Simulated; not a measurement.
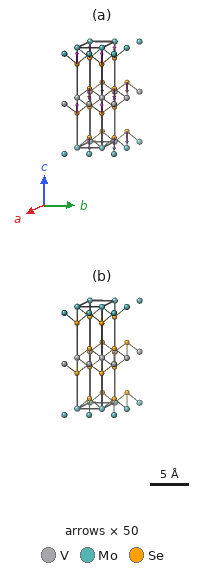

The structure of crystalline VMoSe₄ (a generated structure, set up in P-3m1) before (top) and after (bottom) a relaxation, at one scale. The purple arrows give the displacements (the part carried along by the change of the cell is left out), 50 times their true length.

The picture is a ball-and-stick view of the cell of the calculation, repeated 2 × 2 × 1 with one cell outlined, seen from a free direction.

The calculation used DFT PBE, scalar-relativistic, plane waves, PAW.

The input:
```yaml
crystal:
  lattice:
    - [3.3065601819, 0.0, 0.0]
    - [-1.6532800909, 2.8635651166, 0.0]
    - [0.0, 0.0, 13.9529510401]
  atoms:
    - { symbol: V, position: [0.0, 0.0, 0.5] }
    - { symbol: Mo, position: [0.0, 0.0, 0.0] }
    - { symbol: Se, position: [0.3333333333, 0.6666666667, 0.1224355615] }
    - { symbol: Se, position: [0.3333333333, 0.6666666667, 0.6135660426] }
    - { symbol: Se, position: [0.6666666667, 0.3333333333, 0.3864339574] }
    - { symbol: Se, position: [0.6666666667, 0.3333333333, 0.8775644385] }
basis:
  ecutwfc: 420
kpoints:
  mp_grid: { grid: [12, 12, 4] }
hamiltonian:
  xc: pbe
scf:
  occupations: { method: gaussian, width: 0.1 }
output:
  forces: true
  stress: true
  eigenvalues: true
relax:
  adjacent_minimum: "off"
  f_tol: 0.01
  max_steps: 80
  cell: { stress_tol: 0.05 }
```

Launched with:
```bash
dft run input.yaml --threads 1 --pin off --max-ram 2560MiB --backend cpu --events-out ev --progress --plain --runs-dir out
```

Question: What changed between the two?

Answer: The largest moves relative to the cell, 0.037 Å, are those of Se3 and Se6. Se6 goes along +c. V and Mo stay in place. Cell: a = b 3.307 → 3.314 Å (+0.2 %), c 13.953 → 14.223 Å (+1.9 %). Volume +2.4 %. The space group stays P-3m1 (No. 164). After 5 accepted moves (6 points after the start) the energy has fallen by 0.3 meV per atom. Largest force component: 0.02 eV/Å at the start, 0.0026 eV/Å at the end. Pressure: 0.34 GPa at the start and 0.01 GPa at the end. At 1 point the geometry stayed and the basis and grid were re-selected for the new cell (energy shift of 0.1 meV per atom at most each time).

Limits of the set-up: layers or molecules are held without a dispersion correction, so their spacing is unreliable.

Time and hardware: the PBE cell relaxation behind this (6 atoms in its input) took 1.7 min (wall time) on one thread of Intel Xeon 6975P-C (Granite Rapids), with a peak memory of 0.73 GiB. The host was shared, and the program was a development build.
